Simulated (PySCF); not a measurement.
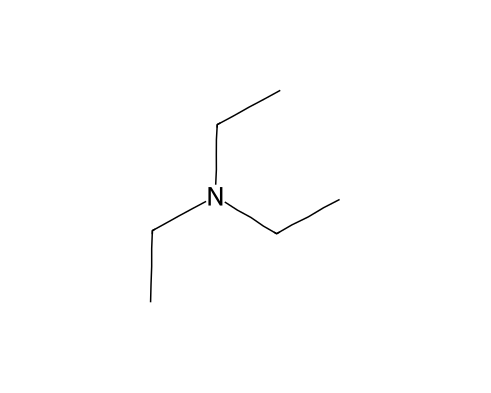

2D structure.

Question: Give its SMILES.

Answer: CCN(CC)CC

Question: Give the formula, hydrogens included.

Answer: C6H15N.

Question: An optimisation with PBE0-D3(BJ)/def2-SVP gave a structure of which point group?

Answer: C3. Other conformers may differ.

More results for the same structure follow; atom numbers are the same in all pictures, views and colours differ. The geometry was computed by an optimisation with PBE0-D3(BJ)/def2-SVP. No frequency run is at hand to confirm it as a minimum.

**Geometry**

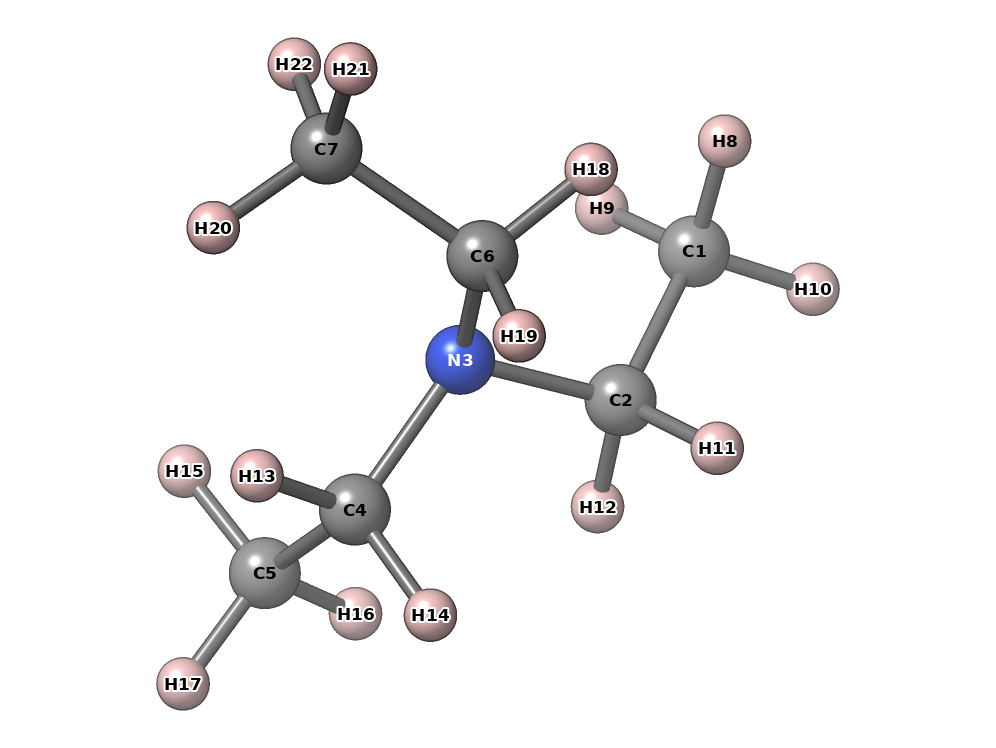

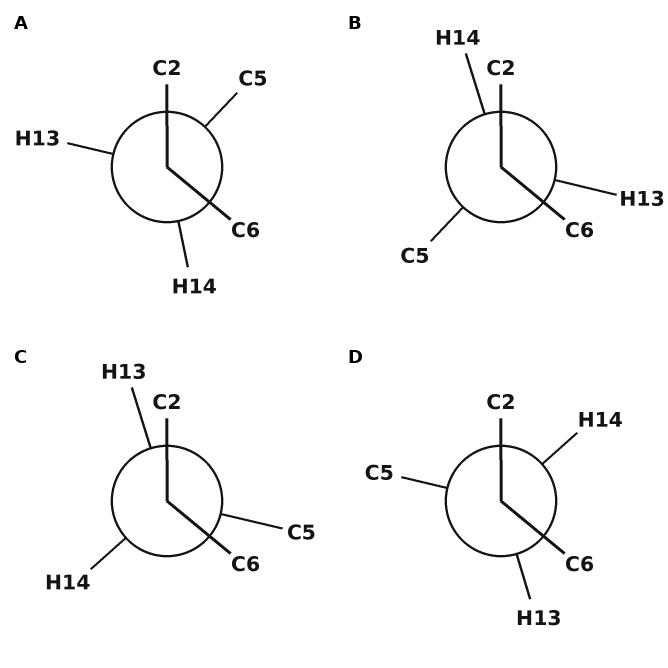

Distant atoms are faded towards the background colour. Bonds that would overlap in a projection are set slightly apart. No frequency run is at hand to confirm it as a minimum.

Question: Which Newman projection shows the view along N3–C4, with N3 in front?

Answer: D. The torsion angle C2–N3–C4–C5 is −77°, synclinal (gauche).

**NMR shielding**

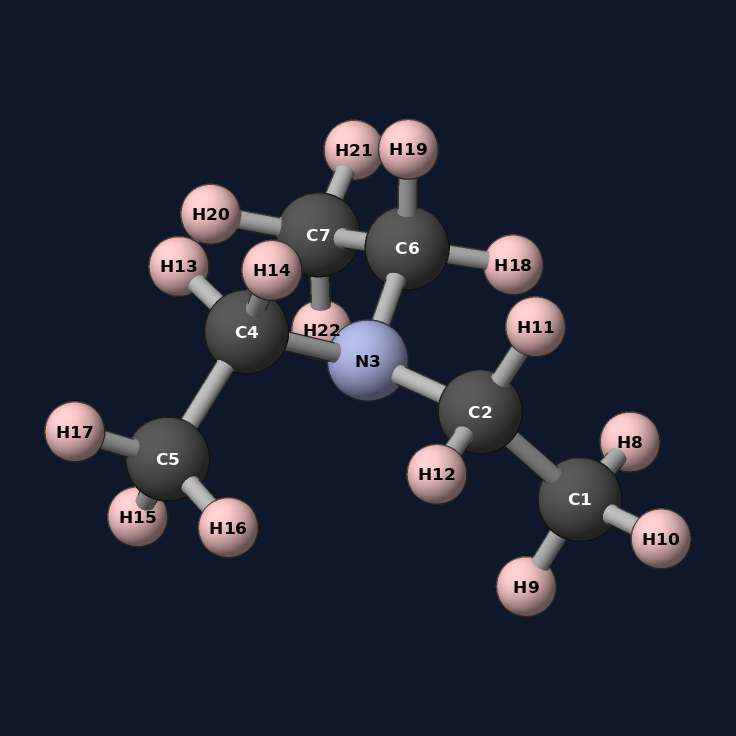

No frequency run is at hand to confirm it as a minimum. Properties computed with GIAO PBE0/pcSseg-1 NMR shielding, non-relativistic, gas phase (PySCF 2.14.0). Principal shieldings σ11 ≤ σ22 ≤ σ33, span Ω = σ33 − σ11, skew κ = 3(σiso − σ22)/Ω.

Give the shielding tensors of the N atoms.

| atom | σ11 | σ22 | σ33 | σiso | Ω | κ |
| --- | --- | --- | --- | --- | --- | --- |
| N3 | 181.0 | 204.7 | 205.1 | 196.9 | 24.1 | −0.97 |

Shieldings and span in ppm.

**Electronic properties**

No frequency run is at hand to confirm it as a minimum. Level of theory: PBE0/def2-SVPD, gas phase (PySCF 2.14.0). Excitations: vertical, linear response.

What does the calculation give?

- dipole moment: 0.47 D
- HOMO energy (Kohn–Sham orbital): −6.03 eV
- LUMO energy (Kohn–Sham orbital): 0.87 eV
- HOMO–LUMO gap: 6.90 eV
- mean static polarisability: 86.9 bohr³
- lowest vertical singlet excitation: 5.92 eV
- its oscillator strength: 0.005
- brightest of the 10 lowest singlets: 6.39 eV
- its oscillator strength: 0.15

**Charges**

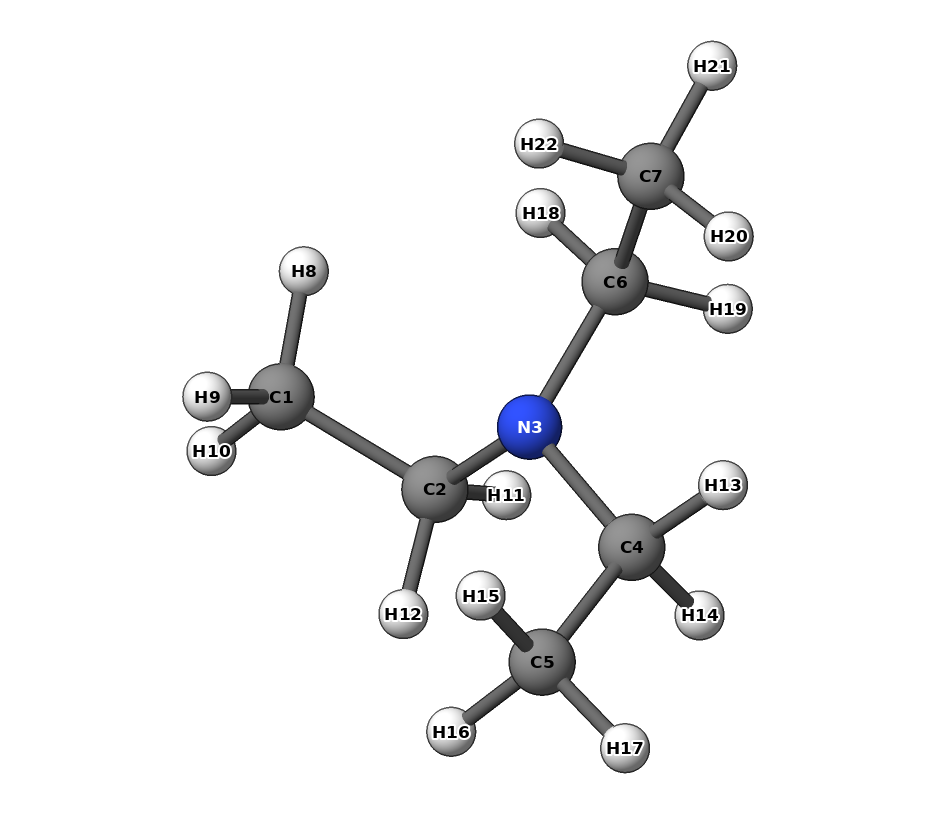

The questions are on Mulliken charges. No frequency run is at hand to confirm it as a minimum. Properties computed with PBE0/pcSseg-1, gas phase (PySCF 2.14.0).

List the Mulliken charges.

```csv
atom,value (e)
C1,−0.26
C2,−0.08
N3,−0.59
C4,−0.08
C5,−0.26
C6,−0.08
C7,−0.26
H8,0.11
H9,0.12
H10,0.11
H11,0.09
H12,0.12
H13,0.12
H14,0.09
H15,0.12
H16,0.11
H17,0.11
H18,0.12
H19,0.09
H20,0.11
H21,0.11
H22,0.12
```

**Quadrupole coupling**

No frequency run is at hand to confirm it as a minimum. Electric field gradients from the ground-state density, PBE0/pcSseg-1 (PySCF 2.14.0), non-relativistic apart from any core potentials.

Give the largest field-gradient component, the quadrupole coupling constant and the asymmetry for 14N at N3 (Q = 20.44 mb), 2H at H8 (Q = 2.86 mb), 2H at H9 (Q = 2.86 mb), 2H at H10 (Q = 2.86 mb), 2H at H11 (Q = 2.86 mb).

```
atom  V_zz (a.u.)  e²qQ/h (MHz)     η
  N3       −1.284         −6.17  0.00
  H8        0.293         0.197  0.03
  H9        0.292         0.197  0.02
 H10        0.293         0.197  0.02
 H11        0.263         0.176  0.05
```

Mulliken values depend strongly on the basis set and can even reverse the polarity of a bond.

Wall times with 22 atoms in the input: PBE0/pcSseg-1 NMR shielding, 28 s; TDDFT PBE0/def2-SVPD, 70 s; PBE0-D3(BJ)/def2-SVP geometry optimisation, 1.8 min. They ran on one thread (processor not recorded). This isn't a like-for-like benchmark.
